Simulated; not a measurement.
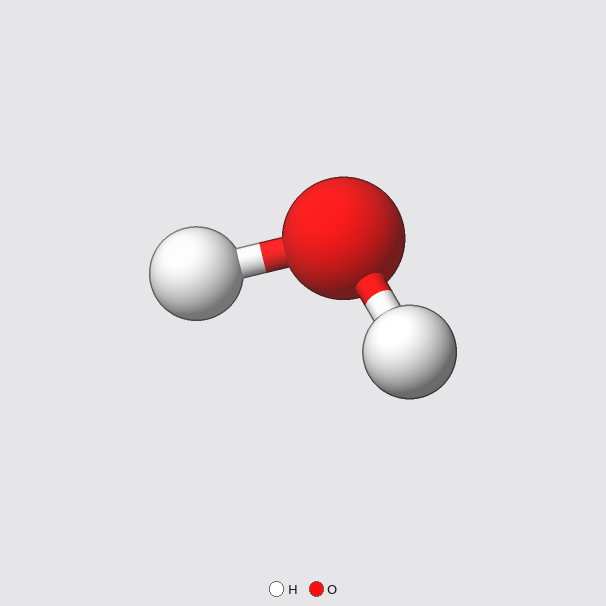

The picture comes from a calculation with the program.

The picture shows a molecular structure as a ball-and-stick model. Every bond is drawn as one stick, whatever its order.

Description:

The molecule is H₂O. The point group is C2v. Coordination: 1 O bent.

The PBE0-D4/def2-TZVP relaxation behind this (3 atoms in its input) took 0.65 s on 4 threads of Intel Xeon Platinum 8375C. The host was shared, so the time is rough. The program was a development build.
